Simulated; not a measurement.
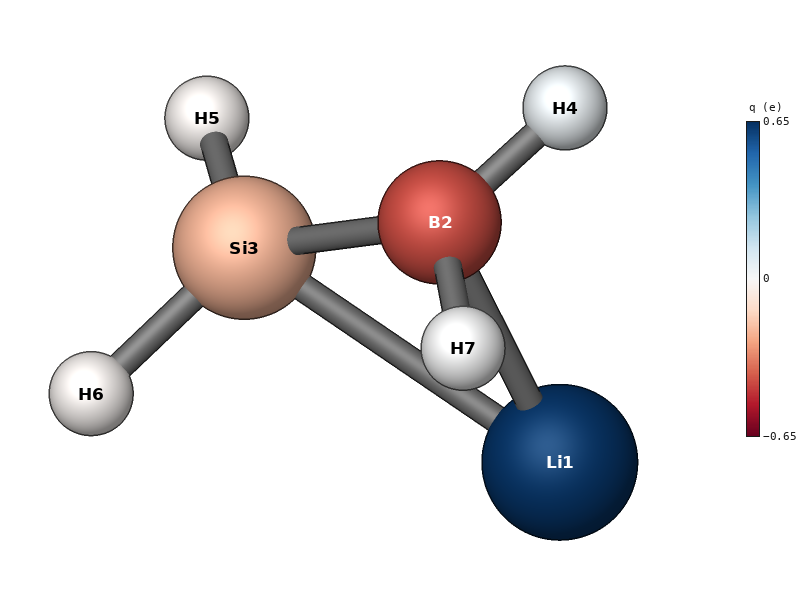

Atoms are coloured by their Mulliken charges. Computed geometry: PBE0-D4/def2-TZVP optimisation. No frequency run is at hand to confirm it as a minimum. Level of theory: RKS PBE0-D4/def2-TZVP.

Question: Which atom carries the highest charge (most positive or least negative)?

Answer: Li1 (0.63 e).

Question: And the lowest?

Answer: B2 (−0.42 e).

Give the Mulliken charges atom by atom.

```
atom  value (e)
 Li1       0.63
  B2      −0.42
 Si3      −0.22
  H4       0.04
  H5      −0.02
  H6      −0.02
  H7       0.00
```

Mulliken values depend strongly on the basis set and can even reverse the polarity of a bond.

Run time: the PBE0-D4/def2-TZVP run behind this (7 atoms in its input) took 12 s of wall time on 2 threads of Arm Neoverse V1. The host was shared with other jobs. The program was a development build.
